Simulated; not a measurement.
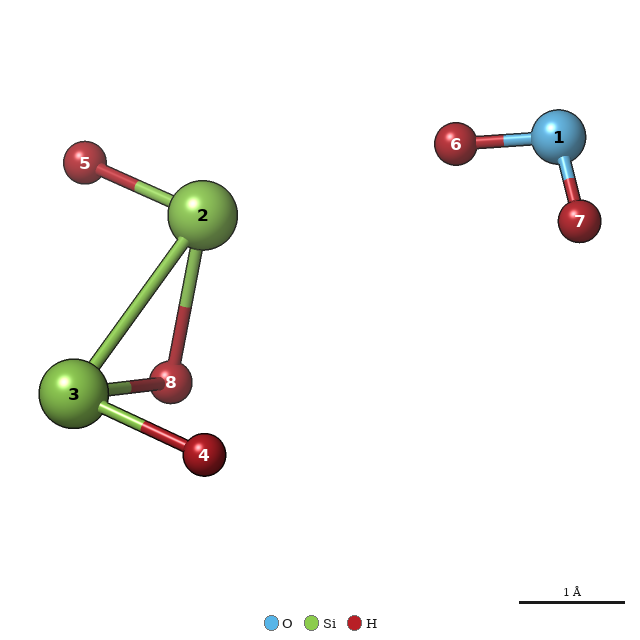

The species has charge −1 and is a spin singlet. The computed structure is the end point of a PBE0-D4/def2-TZVPD optimisation. No frequency run is at hand to confirm it as a minimum.

**Describe the coordination of atom 2.**

Si2 has 3 neighbours (Si3 at 2.29, H5 at 1.54, H8 at 1.70 Å); the arrangement is trigonal pyramidal.

**What is the geometry at O1?**

O1 has 2 neighbours (H6 at 0.98, H7 at 0.96 Å); the arrangement is bent.

**What is the geometry at Si3?**

Si3 has 3 neighbours (Si2 at 2.29, H4 at 1.54, H8 at 1.71 Å); the arrangement is trigonal pyramidal.

A run of the PBE0-D4/def2-TZVPD calculation behind this (8 atoms in its input) took 2.7 min (wall time) on 2 threads of Intel Xeon Platinum 8259CL. The host was shared, so the time is rough. The program was a development build.
